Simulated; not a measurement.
# The band structure of 1T-SrBr₂ bilayer in an electric field

1T-SrBr₂ bilayer; a = 4.451 Å in the plane. Computed with PBEsol (a plane-wave cutoff of 420 eV and 12 × 12 × 1 k-points). The field stands at right angles to the layer. Each panel has its zero at its own valence-band top.

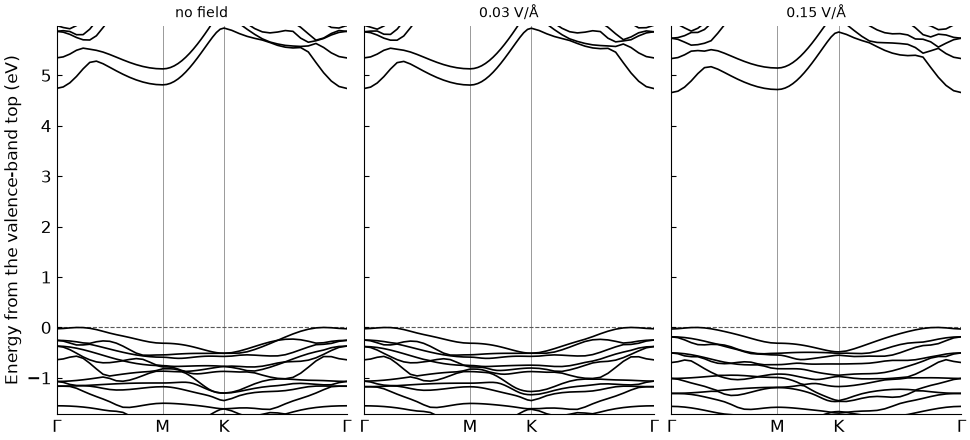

| field | gap on the path (eV) | smallest vertical gap (eV) | valence top | conduction bottom |
| --- | --- | --- | --- | --- |
| no field | 4.74 | 4.77 | between Γ and K (about 19 % of the way from Γ) | Γ |
| 0.03 V/Å | 4.74 | 4.76 | between Γ and K (about 19 % of the way from Γ) | Γ |
| 0.15 V/Å | 4.66 | 4.69 | between Γ and K (about 19 % of the way from Γ) | Γ |

The gap on this path is largest with no field, 4.74 eV, and smallest with 0.15 V/Å, 4.66 eV. Gaps from PBEsol tend to fall short of measured ones, often by a third or more. Spin–orbit coupling isn't included.

Run times and hardware (PBEsol-D3(BJ), SrBr2, 6 atoms, k-mesh 12×12×1, cutoff 420 eV), all on 4 threads of AMD EPYC 7R13 (Zen 3), shared host:

| run | wall time |
| --- | --- |
| SCF, bands and DOS | 24 s |
| SCF and bands | 16 s |
| SCF and bands (altered settings) | 15 s |
